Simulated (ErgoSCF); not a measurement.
# [S3]−: levels of theory compared

Aim: a comparison of 3 runs (UHF/3-21G, UHF/def2-SVP, UPBE0/def2-SVP) of [S3]−. 

Program for the calculation: ErgoSCF 3.8.

2 further runs of the same task are left out: 2 that didn't finish.

### Step 1. The molecule

The species is [S3]− (3 atoms), meant as a doublet with charge -1. Geometry: relaxed at GFN2-xTB.

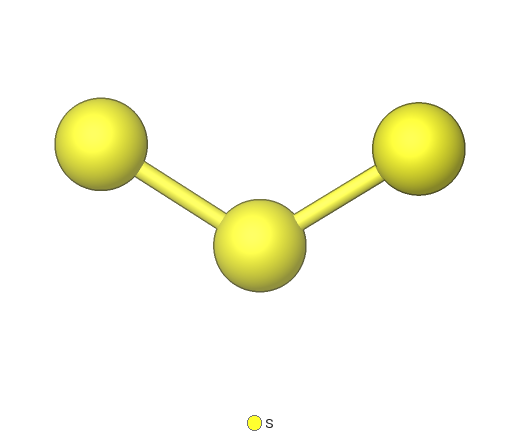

Viewed from a chosen angle; sulfur yellow.

### Step 2. The energy at UHF/3-21G (run 1)

File geom.xyz:

```xyz
3

S     -1.117260     0.295410     1.265730
S      0.397110     0.584890     0.015760
S      0.720140    -0.880310    -1.281490
```

File input.ego:

```
set_nthreads("env")
molecule "geom.xyz"
spin_polarization = 1
basis = "3-21G"
scf.use_diagonalization = 1
tmpdir = "."
scf.output_mulliken_pop = 1
charge = -1
scf.max_number_of_iterations = 120
run "HF"
```

The basis set 3-21G is read from a file made from the Basis Set Exchange's data (not shown).

Started as:

```bash
ergo input.ego
```

Standard output:

```text
[...]
INSC SCF_general constructor, number of basis functions: 39
[...]
INSC Energy   1 =       -945.26970332243
[...]
INDE E_LUMO =          0.17215022333
[...]
INSC Energy  19 =      -1186.69386012373  ( diff     -0.000000000030013 )
[...]
RESC CONVERGED after  19 iterations.
RESC FINAL ENERGY:      -1186.69386012373
RESC FINAL <S2> =          0.75785653961
[...]
INSC SCF: dipole_moment_x [atomic units] =       0.30934781
INSC SCF: dipole_moment_y [atomic units] =       0.44780791
INSC SCF: dipole_moment_z [atomic units] =       0.00700129
[...]
```

It took 3.9 s on 1 thread of Arm Neoverse V1, shared host; peak memory 0.26 GiB.

### Step 3. A single-point energy at UHF/def2-SVP (run 2)

File job.ego:

```
set_nthreads("env")
tmpdir = "."
basis = "def2-SVP"
spin_polarization = 1
charge = -1
scf.output_mulliken_pop = 1
scf.use_diagonalization = 1
scf.max_number_of_iterations = 120
molecule_inline Angstrom
S     -1.117260     0.295410     1.265730
S      0.397110     0.584890     0.015760
S      0.720140    -0.880310    -1.281490
EOF
run "HF"
```

The basis set def2-SVP is read from a file made from the Basis Set Exchange's data (not shown).

Started as:

```bash
ergo job.ego
```

Standard output:

```text
[...]
INSC SCF_general constructor, number of basis functions: 54
[...]
INSC Energy   1 =       -762.89210370167
[...]
INDE E_LUMO =          0.20798759525
[...]
INSC Energy  19 =      -1192.23208772529  ( diff     -0.000000000100499 )
[...]
RESC CONVERGED after  19 iterations.
RESC FINAL ENERGY:      -1192.23208772529
RESC FINAL <S2> =          0.76272581784
[...]
INSC SCF: dipole_moment_x [atomic units] =       0.32331516
INSC SCF: dipole_moment_y [atomic units] =       0.46973788
INSC SCF: dipole_moment_z [atomic units] =       0.00847217
[...]
```

Run time: 14 s. Hardware: 1 thread of Arm Neoverse V1, shared host; peak memory 0.26 GiB.

### Step 4. A single-point energy at UPBE0/def2-SVP (run 3)

File ergo.in:

```
# single point, S3
set_nthreads(1)
molecule_inline Angstrom
S       -1.117260       0.295410       1.265730
S        0.397110       0.584890       0.015760
S        0.720140      -0.880310      -1.281490
EOF
XC.radint = 1e-11
spin_polarization = 1
scf.max_number_of_iterations = 120
basis = "def2-SVP"
XC.sparse_mode = 0
scf.output_mulliken_pop = 1
tmpdir = "."
scf.use_diagonalization = 1
XC.angint = 41
charge = -1
run "PBE0"
```

The basis set def2-SVP is read from a file made from the Basis Set Exchange's data (not shown).

Started as:

```bash
ergo ergo.in
```

Standard output:

```text
[...]
INDF Weighted mixed functional:
[...]
INSC Energy   1 =       -773.76759164430
[...]
INDE E_LUMO =          0.09437198054
[...]
INSC Energy  14 =      -1193.83674636921  ( diff     -0.000000000023647 )
[...]
RESC CONVERGED after  14 iterations.
RESC FINAL ENERGY:      -1193.83674636921
RESC FINAL <S2> =          0.75228183750
[...]
INSC SCF: dipole_moment_x [atomic units] =       0.25794209
INSC SCF: dipole_moment_y [atomic units] =       0.37749238
INSC SCF: dipole_moment_z [atomic units] =       0.00860470
[...]
```

Run time: 15 s. Hardware: 1 thread of Arm Neoverse V1, shared host; peak memory 0.26 GiB.

### Step 5. All runs side by side

```
run           level  integration grid  radint   energy (Eh)   ⟨S²⟩  wall time
  1       UHF/3-21G                 –       –  -1186.693860  0.758      3.9 s
  2    UHF/def2-SVP                 –       –  -1192.232088  0.763       14 s
  3  UPBE0/def2-SVP             Turbo   1e-11  -1193.836746  0.752       15 s
```

### Step 6. Summary of results

| quantity | value |
| --- | --- |
| run 3: total energy | -1193.83675 Eh |
| run 3: ⟨S²⟩ | 0.752 |

All runs together took 33 s, the longest 15 s.
